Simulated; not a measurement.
# Single-point calculation of LaN

System: LaN (8 atoms in the cell).
Method: DFT, PBE, plane waves, PAW, no spin polarisation.

The structure is a generated one, with these elements put on the sites of a known structure type; it need not be a known phase. Figures and captions count atoms from 1; the log counts them from 0 in places.

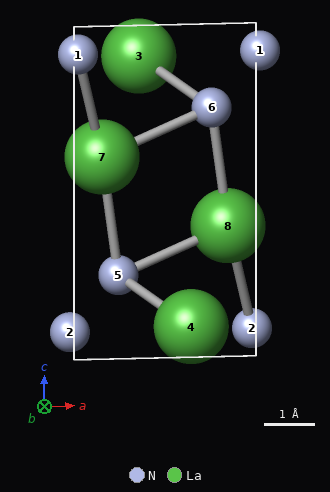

**Figure 1.** The structure as given in the input (ball-and-stick view of the cell of the calculation, along the b axis; atoms are numbered from 1 in the order of the input).

The input:
```yaml
crystal:
  lattice:
    - [0.0, 3.820748, 0.0]
    - [6.749694, -1.910374, 0.0]
    - [0.553996, 0.0, -6.719677]
  atoms:
    - { symbol: "N", position: [0.0221, 0.0442, 0.9167] }
    - { symbol: "N", position: [0.9779, 0.9558, 0.0833] }
    - { symbol: La, position: [0.3559, 0.7118, 0.908] }
    - { symbol: La, position: [0.6441, 0.2882, 0.092] }
    - { symbol: "N", position: [0.2441, 0.4882, 0.2514] }
    - { symbol: "N", position: [0.7559, 0.5118, 0.7486] }
    - { symbol: La, position: [0.154, 0.308, 0.6074] }
    - { symbol: La, position: [0.846, 0.692, 0.3926] }
  symmetry: { tolerance: 0.0003 }
kpoints:
  mp_grid: { grid: [5, 5, 3], shift: [0, 0, 0] }
magnetization:
  spin_polarized: false
scf:
  occupations: { method: cold, width: 0.0708 }
hamiltonian:
  pseudopotentials: { kind: paw }
  xc: pbe
basis:
  ecutwfc: 420
output:
  forces: true
  stress: true
  eigenvalues: true
```

Command:
```bash
dft run input.yaml --threads 1 --pin off --max-ram 2560MiB --backend cpu --events-out ev --progress --plain --runs-dir out
```

What the program printed:
```
Engine: dft, aarch64-unknown-linux-gnu
Pseudopotentials: kind: paw
Pseudopotential: N, paw, valence charge 5, recommended cutoff 420 eV (normal), N.paw
Pseudopotential: La, paw, valence charge 11, recommended cutoff 420 eV (normal), La.paw
Functional definition: PBE
  parameter kappa = 0.804
  parameter beta = 0.06672455060314922
  exchange = pbe_x(kappa = kappa, mu = beta*pi^2/3)
  correlation = pbe_c(beta = beta)
Crystal: 8 atoms, lattice volume = 173.293 Å³
Basis set: ecut = 420 eV, 3381 PW (Γ), exchange–correlation on 54×96×96 points (8 copies of the dense FFT grid, shifted against one another)
Bands: 40, of which v1, the nominal top of the filled ones, is band 32 counted from 1 (31 counted from 0)
Symmetry: 4 space group operations
Space group: C2/m (ITA 12), of the structure as read, at distance tolerance 1.7e-3 Å
k-points: 24 of 75
Non-local potential: N, projectors of the file, l = 0: 2, l = 1: 2, l = 2: 1
Non-local potential: La, projectors of the file, l = 0: 3, l = 1: 2, l = 2: 2, l = 3: 3
PAW form: soft (Blöchl's): semilocal exchange-correlation on the pseudo side does not see the compensation charge
PAW one-centre angular grid: N, 110 points (default); XC on 64 Gauss nodes
PAW one-centre angular grid: La, 590 points (default); XC on 64 Gauss nodes
Initial density: superposition of atomic densities (neutral atoms: chi_scale 0, normalization atom), corrected by the library's trained network
Initial wavefunctions: pseudopotential atomic-orbital guess
Functional: x = pbe(κ = 0.804, μ = 0.2195149727645171), c = pbe(β = 0.06672455060314922)
SCF iter   1: F=—  HF=-26543.902785 eV  |F-HF|=—  |Δ(HF+E_count)|=         —  Δρ=7.26e-3  dr2=2.51e-1  ethr=1.77e-3  ⟨swp⟩=5.5  Hψ=4695  notcnv=0
preconditioner: auto → Kerker (q_TF=auto, 2.311 Å⁻¹)  [metal: Δε(μ)=0.026 eV  Ē_g=11.282 eV  σ=0.071 eV  W_gap=0.24  n_scr=40 (ndim 8)  ℏωp=20.7 eV  f_vac=0.000  D(μ)=7.08/eV (n_scr^D=54)]
SCF iter   2: F=—  HF=-26543.880651 eV  |F-HF|=—  |Δ(HF+E_count)|=   2.21e-2  S|Δr|=    0.00e0  Δρ=3.61e-3  dr2=8.17e-2  ethr=3.92e-4  ⟨swp⟩=3.2  Hψ=1382  notcnv=0  defer=53
SCF iter   3: F=—  HF=-26543.870955 eV  |F-HF|=—  |Δ(HF+E_count)|=   9.70e-3  S|Δr|=    0.00e0  Δρ=1.34e-3  dr2=8.59e-3  ethr=1.28e-4  ⟨swp⟩=3.5  Hψ=1221  notcnv=0  defer=53
SCF iter   4: F=—  HF=-26543.869810 eV  |F-HF|=—  |Δ(HF+E_count)|=   1.14e-3  S|Δr|=    0.00e0  Δρ=7.07e-4  dr2=1.60e-3  ethr=1.34e-5  ⟨swp⟩=2.0  Hψ=1131  notcnv=0  defer=53
SCF iter   5: F=—  HF=-26543.869596 eV  |F-HF|=—  |Δ(HF+E_count)|=   2.15e-4  S|Δr|=    0.00e0  Δρ=2.18e-4  dr2=1.08e-4  ethr=2.51e-6  ⟨swp⟩=2.0  Hψ=1082  notcnv=0  defer=53
SCF iter   6: F=—  HF=-26543.869608 eV  |F-HF|=—  |Δ(HF+E_count)|=   1.28e-5  S|Δr|=    0.00e0  Δρ=7.35e-5  dr2=1.32e-5  ethr=1.68e-7  ⟨swp⟩=2.0  Hψ=1675  notcnv=0  defer=53
SCF iter   7: F=—  HF=-26543.869618 eV  |F-HF|=—  |Δ(HF+E_count)|=   9.68e-6  S|Δr|=    0.00e0  Δρ=2.78e-5  dr2=2.56e-6  ethr=2.07e-8  ⟨swp⟩=2.0  Hψ=1408  notcnv=0  defer=53
SCF iter   8: F=—  HF=-26543.869618 eV  |F-HF|=—  |Δ(HF+E_count)|=   2.05e-7  S|Δr|=    0.00e0  Δρ=8.25e-6  dr2=2.38e-7  ethr=4.00e-9  ⟨swp⟩=2.0  Hψ=980  notcnv=0  defer=53
SCF iter   9: F=-26543.869618 eV  HF=-26543.869618 eV  |F-HF|=2.54e-9  |Δ(HF+E_count)|=   1.73e-8  S|Δr|=    0.00e0  Δρ=2.41e-6  dr2=2.03e-8  ethr=1.56e-10  ⟨swp⟩=18.5  Hψ=5576  notcnv=0
SCF 1 converged in 9 iterations: F = -26543.869618 eV  dr2 = 2.03e-8
  greatest PAW one-centre occupation: 0.972 electrons in one spin orbital (limit 2), on the La atom at site 7 (counted from 0), in its partial waves of l = 0
SCF converged after 9 iterations
Stability not checked: this state was not tested for a lower state beside it, because cold or Methfessel-Paxton smearing, or corrected tetrahedra, fill the levels in a way that the test cannot read (fill_not_monotonic; see scf.lower_state_search)
Free energy (F): -26543.869618 eV
Harris-Foulkes:  -26543.869618 eV  (|F-HF|=2.54e-9)
Internal energy: -26543.870386 eV  (E = F + TS)
E sigma→0 (E₀):  -26543.869874 eV
Entropy (-TS):   0.000768 eV (0.096 meV/atom)
Fermi energy:    10.984976 eV
--- Per-component energies (eV) ---
  E_band       = -144.795413
  E_kinetic    = 1282.834961
  E_local      = -2584.249105  (includes V_loc(G=0)·N_el)
  E_nonlocal   = 566.807630
  E_hartree    = 906.592744
  E_xc         = -796.184651
  E_vxc        = -893.642049  (∫ρ·V_xc dr)
  E_paw        = -22174.048164  (= ΣΔE_a)
  E_vpaw       = -329.734147  (= ΣTr[D̂ρ^β])
  E_aug_tail   = 0.000370  (compensation charges beyond the density's cutoff)
  E_ewald      = -3745.624173
  E_smearing   = 0.000768  (= −TS)
  E_closure    = -0.000000  (closes the sum)
  Σ components = -26543.869618   (vs F -26543.869618, Δ=0.00e0)
--- Forces (eV/Å), atoms counted from 1 ---
  atom   1  N      1.73815379    -0.00000000     2.58326967
  atom   2  N     -1.73815379     0.00000000    -2.58326967
  atom   3  La     1.14090271    -0.00000000     0.04466274
  atom   4  La    -1.14090271     0.00000000    -0.04466274
  atom   5  N      0.16927312    -0.00000000     0.31622325
  atom   6  N     -0.16927312     0.00000000    -0.31622325
  atom   7  La    -1.44572755     0.00000000    -0.66418006
  atom   8  La     1.44572755    -0.00000000     0.66418006
  max |Σ_I F_I| component: 2.22e-16 eV/Å
--- Stress (GPa, compression-positive) ---
       -2.636021       0.000000       0.372791
        0.000000      -4.341514       0.000000
        0.372791       0.000000      -2.729411
  P = ⅓ Tr σ = -3.2356 GPa (-32.356 kbar)
--- Band table (eV; the first three rows and the last of 24) ---
  k-point 0: bands = ["-21.7550", "-21.5607", "-21.5586", "-21.4359", "-11.0317", "-6.6346", "-6.4127", "-6.0178", "-5.3567", "-5.2713", "-5.1399", "-5.0309", "-5.0232", "-5.0201", "-4.9562", "-4.8428", "-4.8304", "-1.4290", "-1.4165", "0.8455", "4.1448", "4.3501", "4.6480", "7.2747", "7.6873", "7.7082", "7.8075", "8.2212", "8.6655", "10.0865", "10.4767", "10.7486", "10.9406", "11.8549", "11.9091", "12.2089", "12.5168", "12.5473", "12.6081", "12.6699"]
  k-point 1: bands = ["-21.7224", "-21.6079", "-21.5527", "-21.4285", "-11.0289", "-6.4798", "-6.3995", "-5.9333", "-5.4157", "-5.2860", "-5.2631", "-5.1263", "-5.0780", "-5.0091", "-4.9940", "-4.8603", "-4.8252", "-1.3404", "-1.3092", "0.7303", "4.1566", "4.3550", "4.6727", "7.5415", "7.7132", "7.8570", "7.9144", "8.1595", "8.4752", "10.1953", "10.6086", "10.7508", "11.0613", "11.1309", "11.9986", "12.1916", "12.5237", "12.6112", "12.6304", "12.7379"]
  k-point 2: bands = ["-21.7500", "-21.5666", "-21.5572", "-21.4368", "-11.0287", "-6.6273", "-6.4146", "-6.0522", "-5.3696", "-5.2889", "-5.1035", "-5.0382", "-5.0168", "-5.0015", "-4.9429", "-4.8471", "-4.8299", "-1.4443", "-1.3766", "0.7937", "4.1233", "4.3365", "4.6735", "7.2437", "7.6816", "7.7845", "7.7847", "8.2563", "8.6901", "10.0257", "10.2573", "10.8778", "10.9973", "11.8458", "12.1085", "12.1843", "12.4289", "12.4692", "12.6614", "12.6901"]
  k-point 23: bands = ["-21.6083", "-21.5573", "-21.4882", "-21.4374", "-11.0162", "-6.5948", "-6.5433", "-6.0332", "-6.0021", "-5.5763", "-5.3883", "-5.3015", "-5.2717", "-5.0817", "-5.0254", "-4.9704", "-4.9310", "-1.3859", "-1.3239", "0.7755", "4.0323", "4.2057", "4.8074", "7.6961", "7.8949", "8.1470", "8.2392", "8.6221", "8.7026", "9.6640", "9.8820", "10.7616", "11.1750", "11.6381", "12.4098", "12.4918", "12.6610", "12.6823", "12.8324", "12.8611"]
```

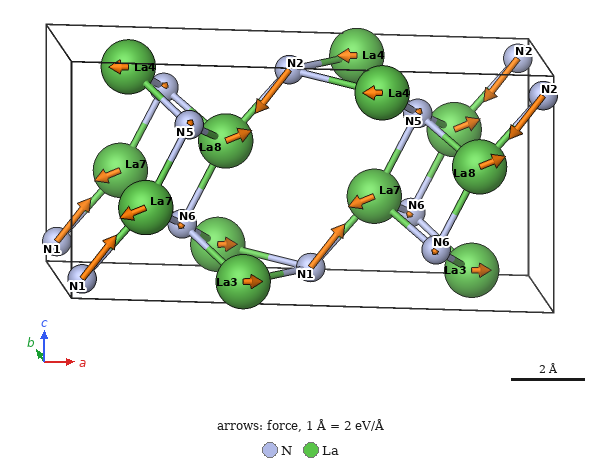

**Figure 2.** Forces on the atoms as orange arrows (ball-and-stick view of the cell 2 times as large as that of the calculation, set on its symmetry axes, seen slightly off an axis; atoms are numbered from 1 in the order of the input). The largest act on N1, N2 (3.11 eV/Å); La7, La8 (1.59 eV/Å); La3, La4 (1.14 eV/Å). The geometry is not a stationary point of this energy.

Results in brief:

```tsv
quantity	value
outcome	converged
space group (tolerance 0.01 Å)	C2/m (12)
electrons treated	64
free energy	−26543.8696 eV
Fermi energy	10.985 eV
pressure	−3.24 GPa
largest force (length of the vector)	3.114 eV/Å
hardware	1 thread of Arm Neoverse V2, 24 GiB of memory available, shared host
wall time	13 s
peak memory	0.46 GiB
```
